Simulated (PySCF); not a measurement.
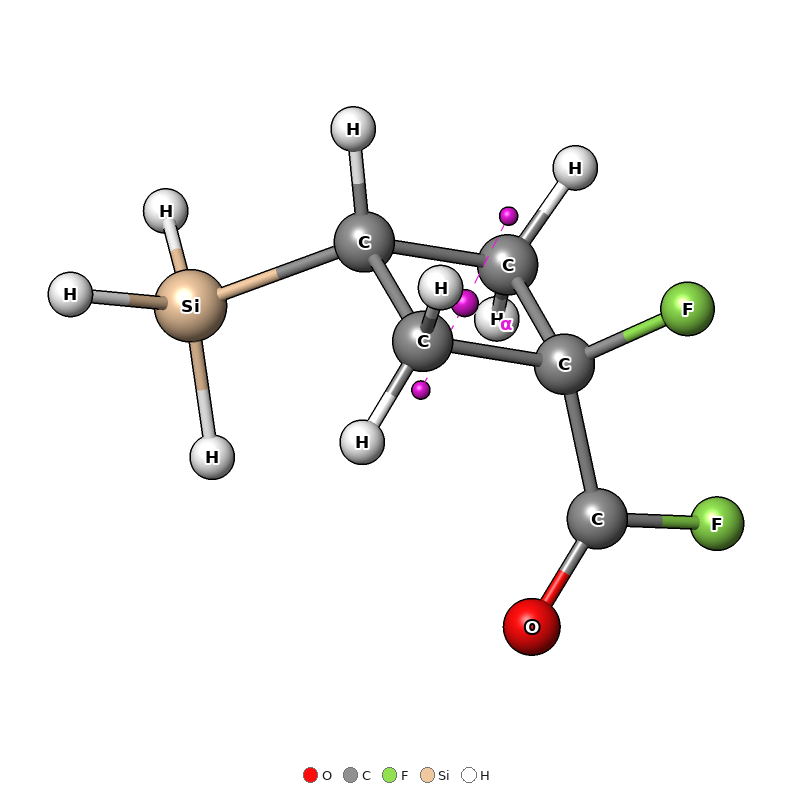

The small points mark where nucleus-independent chemical shifts (NICS) were computed: at the centre of each lettered ring and 1 Å above and below it. Geometry: an image of a reaction path computed with GFN2-xTB, not a minimum. Properties computed with GIAO PBE0/pcSseg-1 NMR shielding, non-relativistic, gas phase (PySCF 2.14.0).

Give NICS(0), NICS(1) and the out-of-plane component NICS(1)zz for each ring (means of the two sides).

| ring | members | NICS(0) | NICS(1) | NICS(1)zz |
| --- | --- | --- | --- | --- |
| α | C4 | 0.1 | −0.4 | 3.8 |

Values in ppm.

The PBE0/pcSseg-1 NMR shielding run behind this (17 atoms in its input) needed 88 s on one thread (processor not recorded).
